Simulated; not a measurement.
**TiCr3Br: what a guessed cell relaxes into**

The task: take a trial cell of TiCr3Br to zero force and stress.

Method: DFT PBE, scalar-relativistic, plane waves, PAW.

1 further run of the same task is left out (it didn't finish).

## (1) The structure to begin with

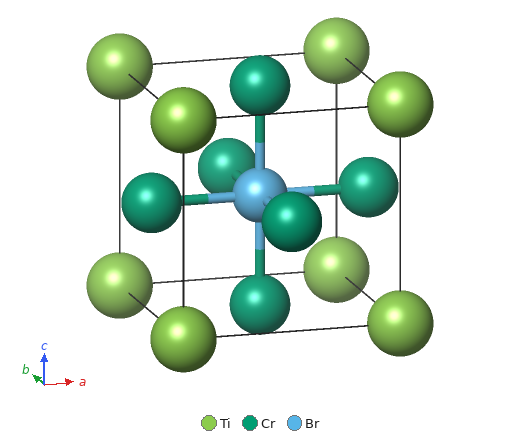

The starting structure, seen slightly off an axis (titanium green, chromium teal, bromine blue). Atoms on the faces are drawn again on the opposite ones.

As a file:

```
CELL_PARAMETERS angstrom
4.33415 0.00000 0.00000
0.00000 4.33415 0.00000
0.00000 0.00000 4.33415
ATOMIC_POSITIONS crystal
Ti 0.00000 0.00000 0.00000
Cr 0.00000 0.50000 0.50000
Cr 0.50000 0.00000 0.50000
Cr 0.50000 0.50000 0.00000
Br 0.50000 0.50000 0.50000
```

Recipe of the guess: species swapped into a database cell of Mn3RhN (Pm-3m, No. 221), with Cr on the Mn sites, Br on the Rh sites and Ti on the N sites. Lengths come from tabulated atomic sizes and are only a guess.

## (2) A first look at the guess

File input.yaml:

```yaml
crystal:
  lattice:
    - [4.33414632, 0.0, 0.0]
    - [0.0, 4.33414632, 0.0]
    - [0.0, 0.0, 4.33414632]
  atoms:
    - { symbol: Ti, position: [0.0, 0.0, 0.0], spin: 1.0 }
    - { symbol: Cr, position: [0.0, 0.5, 0.5], spin: 3.0 }
    - { symbol: Cr, position: [0.5, 0.0, 0.5], spin: 3.0 }
    - { symbol: Cr, position: [0.5, 0.5, 0.0], spin: 3.0 }
    - { symbol: Br, position: [0.5, 0.5, 0.5] }
basis:
  ecutwfc: 420
kpoints:
  mp_grid: { grid: [4, 4, 4] }
hamiltonian:
  xc: pbe
scf:
  occupations: { method: gaussian, width: 0.1 }
  lower_state_search: "off"
output:
  forces: true
  stress: true
  eigenvalues: true
  populations: true
magnetization:
  spin_polarized: true
```

The run is started by

```console
$ dft run input.yaml --threads 1 --pin off --max-ram 2048MiB --backend cpu --events-out ev --progress --plain --runs-dir out
```

Output (excerpt; [...] marks lines left out):

```text
[...]
SCF converged after 37 iterations
Magnetization: 2.4655 μB (31.7328 up, 29.2672 down)
Absolute magnetization: 3.6945 μB (∫|ρ↑−ρ↓|, with the PAW one-centre terms)
Spin contamination: 0.2615 ħ² per cell (⟨S²⟩ above its minimum at these occupations)
Per-site moments (μB) at R_I (Å): [(-0.4747656939412196, 1.2641905045797721), (0.8959220158212025, 0.8939176785000001), (0.895922015821202, 0.8939176785000001), (0.8959220158212029, 0.8939176785000001), (-0.02681936183855571, 0.8939176785000001)]
Free energy (F): -15409.824096 eV
[...]
E sigma→0 (E₀):  -15409.815291 eV
Entropy (-TS):   -0.017611 eV (-3.522 meV/atom)
Fermi energy:    13.529218 eV
[...]
--- Forces (eV/Å), atoms counted from 1 ---
  atom   1  Ti    -0.00000000    -0.00000000     0.00000000
  atom   2  Cr     0.00000000    -0.00000000    -0.00000000
  atom   3  Cr     0.00000000    -0.00000000     0.00000000
  atom   4  Cr     0.00000000     0.00000000     0.00000000
  atom   5  Br     0.00000000    -0.00000000     0.00000000
[...]
--- Stress (GPa, compression-positive) ---
        0.953610       0.000000       0.000000
       -0.000000       0.953610      -0.000000
        0.000000      -0.000000       0.953610
  P = ⅓ Tr σ = 0.9536 GPa (9.536 kbar)
--- Band table (eV; the first three rows and the last of 20) ---
[...]
--- Löwdin populations: 5 sites ---
  site symbol       q [e]    m [muB]
     0     Ti     11.4755    -0.6109
     1     Cr     14.1560     1.0634
     2     Cr     14.1560     1.0634
     3     Cr     14.1560     1.0634
     4     Br      6.1962    -0.0365
  spilling = 0.014103 (of n_electrons = 61.000000)
```

Wall time 13 s (1 thread of Arm Neoverse V2, shared host); peak memory 0.37 GiB.

By site:

```
atom  moment in the atom's sphere (μB)  Löwdin electrons
 Ti1                             -0.47             11.48
 Cr2                              0.90             14.16
 Cr3                              0.90             14.16
 Cr4                              0.90             14.16
 Br5                             -0.03              6.20
```

The Löwdin counts miss 0.86 of the 61 electrons, which the atomic orbitals do not span, so they are no charges.

The probe gives pressure 1.0 GPa, largest force 0.00 eV/Å, gap on this mesh none (metal). The coarse relaxation is skipped.

## (3) Full relaxation

File input.yaml:

```yaml
crystal:
  lattice:
    - [4.33414632, 0.0, 0.0]
    - [0.0, 4.33414632, 0.0]
    - [0.0, 0.0, 4.33414632]
  atoms:
    - { symbol: Ti, position: [0.0, 0.0, 0.0], spin: -0.52 }
    - { symbol: Cr, position: [0.0, 0.5, 0.5], spin: 0.99 }
    - { symbol: Cr, position: [0.5, 0.0, 0.5], spin: 0.99 }
    - { symbol: Cr, position: [0.5, 0.5, 0.0], spin: 0.99 }
    - { symbol: Br, position: [0.5, 0.5, 0.5] }
basis:
  ecutwfc: 420
kpoints:
  mp_grid: { grid: [10, 10, 10] }
hamiltonian:
  xc: pbe
scf:
  occupations: { method: gaussian, width: 0.1 }
output:
  forces: true
  stress: true
  eigenvalues: true
  populations: true
magnetization:
  spin_polarized: true
relax:
  adjacent_minimum: "off"
  f_tol: 0.01
  max_steps: 80
  cell: { stress_tol: 0.05 }
```

The run is started by

```console
$ dft run input.yaml --threads 1 --pin off --max-ram 2048MiB --backend cpu --events-out ev --progress --plain --runs-dir out
```

Output (excerpt; [...] marks lines left out):

```text
Warning: RAYON_NUM_THREADS=1 ignored (pool sized by the plan → 1); use --threads N
[...]
Pseudopotentials: kind: paw
Pseudopotential: Ti, paw, valence charge 12, recommended cutoff 420 eV (normal), Ti.paw
Pseudopotential: Cr, paw, valence charge 14, recommended cutoff 420 eV (normal), Cr.paw
Pseudopotential: Br, paw, valence charge 7, recommended cutoff 420 eV (normal), Br.paw
Functional definition: PBE
[...]
Crystal: 5 atoms, lattice volume = 81.416 Å³
Basis set: ecut = 420 eV, 1575 PW (Γ), exchange–correlation on 60×60×60 points (8 copies of the dense FFT grid, shifted against one another)
Bands: 39, of which v1, the nominal top of the filled ones, is band 31 counted from 1 (30 counted from 0)
Symmetry: 48 space group operations
Space group: Pm-3m (ITA 221), of the structure as read, at distance tolerance 4.3e-5 Å
[...]
--- Relaxed structure (3 steps of the walk, 3 accepted, 1 SCFs on fresh bases) ---
  F+E_penalty+E_count = -15409.83539181 eV   max|allowed force component| = 1.593e-29 eV/Å   (the final SCF, on the basis selected at the relaxed cell)
  cell:  # Å, volume = 82.1149 Å³
    - [4.346509069323432, -2.407412430484045e-34, -3.209883240645393e-35]
    - [-2.407412430484045e-34, 4.346509069323432, 0.0]
    - [-3.209883240645393e-35, 0.0, 4.346509069323432]
  atoms:
    - { symbol: Ti, position: [9.402190844248334e-38, -7.232454477674167e-40, -2.0250872584890297e-38] }
    - { symbol: Cr, position: [-3.68855179138178e-37, 0.5, 0.5] }
    - { symbol: Cr, position: [0.5, 1.0053111741521836e-37, 0.5] }
    - { symbol: Cr, position: [0.5, 0.5, 2.3143854379243995e-38] }
    - { symbol: Br, position: [0.5, 0.5, 0.5] }
--- Löwdin populations: 5 sites ---
  site symbol       q [e]    m [muB]
     0     Ti     11.4796    -0.7229
     1     Cr     14.1542     1.1216
     2     Cr     14.1542     1.1216
     3     Cr     14.1542     1.1216
     4     Br      6.2090    -0.0386
  spilling = 0.013912 (of n_electrons = 61.000000)
```

Run time: 1.8 min. Hardware: 1 thread of Arm Neoverse V2, shared host; peak memory 0.57 GiB.

Step by step:

```csv
step,E - E(step 1) (eV/cell),largest force component (eV/Å),pressure (GPa),volume (Å³)
1,0.0000,0.0000,1.00,81.42
2,-0.0019,0.0000,0.22,81.96
3,-0.0020,0.0000,0.01,82.11
4,-0.0022,0.0000,0.01,82.11
```

Step 1 is the start. Step 4 repeats the geometry before it on a plane-wave basis chosen anew for that cell, so its energy need not be comparable with the rows above.

|  | before | after | change |
| --- | --- | --- | --- |
| a (Å) | 4.334 | 4.347 | +0.3 % |
| b (Å) | 4.334 | 4.347 | +0.3 % |
| c (Å) | 4.334 | 4.347 | +0.3 % |
| volume (Å³/atom) | 16.28 | 16.42 | +0.9 % |
| shortest distance (Å) | 2.167 | 2.173 | +0.3 % |
| space group (0.01 Å) | Pm-3m | Pm-3m | same |

The run keeps the 48 symmetry operations of the start, so it could not have lowered the symmetry.

Per atom:

```
atom  moment in the atom's sphere (μB)  Löwdin electrons
 Ti1                             -0.57             11.48
 Cr2                              0.95             14.15
 Cr3                              0.95             14.15
 Cr4                              0.95             14.15
 Br5                             -0.03              6.21
```

The Löwdin counts miss 0.85 of the 61 electrons, which the atomic orbitals do not span, so they are no charges.

## (4) Results

```
                              quantity                                                                      value
symmetry at the end (tolerance 0.05 Å)                                                space group Pm-3m (No. 221)
                     conventional cell  a = 4.347 Å, b = 4.347 Å, c = 4.347 Å, α = 90.00°, β = 90.00°, γ = 90.00°
                                volume                                                              16.42 Å³/atom
              energy over the elements                                                              +1.25 eV/atom
                       gap on the mesh                                                               none (metal)
                          total moment                                                               2.52 μB/cell
```

The space group Pm-3m (No. 221) is kept, and the volume per atom grows by 0.9 % from the first guess. With a positive formation energy it can't be a ground state. No finished test with a distortion of lower symmetry is shown, so the end may be a saddle point. Other magnetic orders were not searched.
